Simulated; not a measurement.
# Glassy 41CaO-59Al₂O₃ (mol %): density of states

Glassy 41CaO-59Al₂O₃ (mol %). The cell has 109 atoms. It was melted and quenched with a classical force field, then relaxed with the functional used here. Computed with PBE (a plane-wave cutoff of 420 eV and the Γ point alone). The curves show what each element contributes.

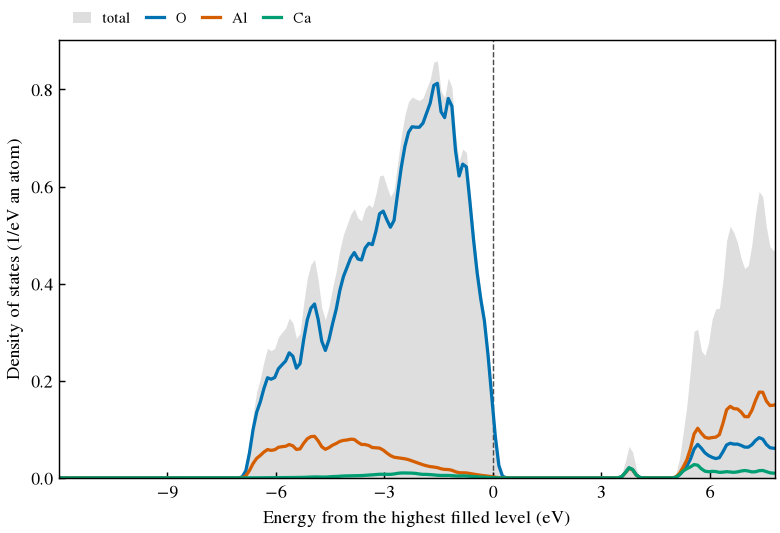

Filled and empty levels are 3.8 eV apart. Only the Γ point was run; other k-points may narrow this a little. The uppermost 1.5 eV of filled states are almost all O p. The coloured curves come from projections on atomic orbitals, which miss part of the empty states. The lone peak at 3.8 eV is a single level: the Γ point catches only the bottom of that band, and more k-points would fill the empty stretch above it. PBE as a rule gives too small a gap. Another cell of the same composition would give somewhat different levels, above all at the edges of the gap, where single levels can stand apart from the rest.

Run time: 26 s on 4 threads of Arm Neoverse V1, shared host (SCF and DOS, PBE, Ca12Al34O63, 109 atoms, k-mesh 1×1×1, cutoff 420 eV).
